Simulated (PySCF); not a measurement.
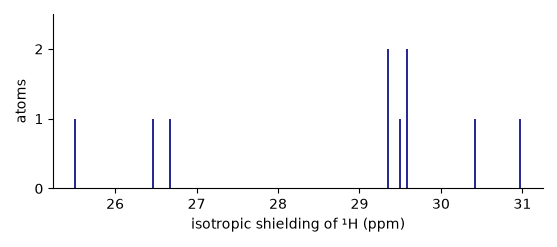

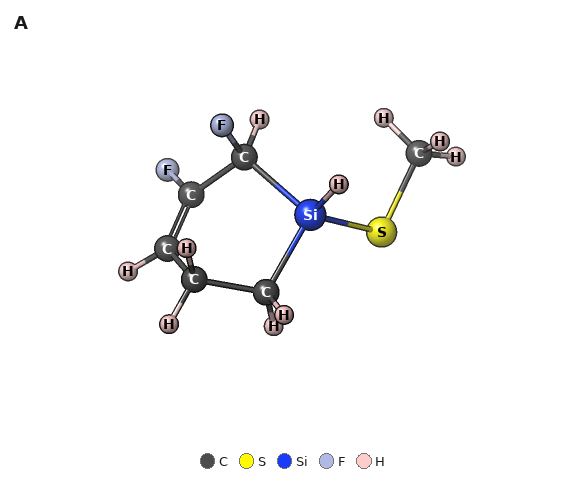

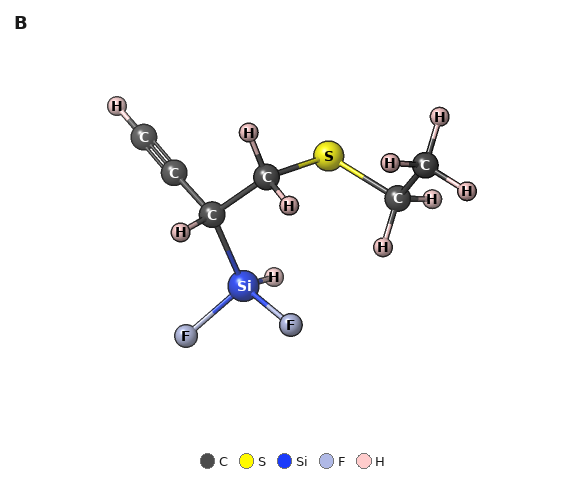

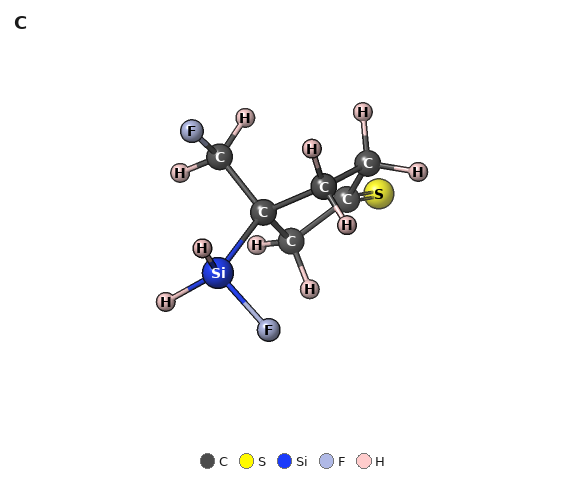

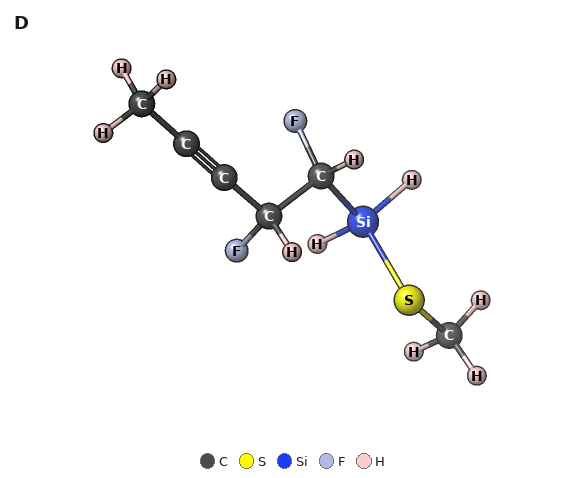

The sticks are computed shieldings of one of the molecules, for one fixed geometry (GFN2-xTB) with near-equal lines merged to their mean. Low shielding means a high chemical shift. Method: GIAO PBE0/pcSseg-1 NMR shielding, non-relativistic, gas phase (PySCF 2.14.0).

Match the spectrum to a structure.

Answer. A, `CS[Si@@H]1CCC=C(F)[C@H]1F`. Its 10 H atoms give lines at 25.51, 26.46, 26.68, 29.35 (2 atoms), 29.50, 29.58 (2 atoms), 30.42, 30.98 ppm.

The geometry is semi-empirical. Around Si such bond lengths and angles can be off by a tenth of an ångström or more and by several degrees, and values that hang on the shape move with them.

Cost: 4 timed runs behind this (PBE0/pcSseg-1 NMR shielding; inputs of 20 atoms) needed 95 s to 2.3 min of wall time each, on one thread of Arm Neoverse N1. The hosts were shared, so the times are rough.
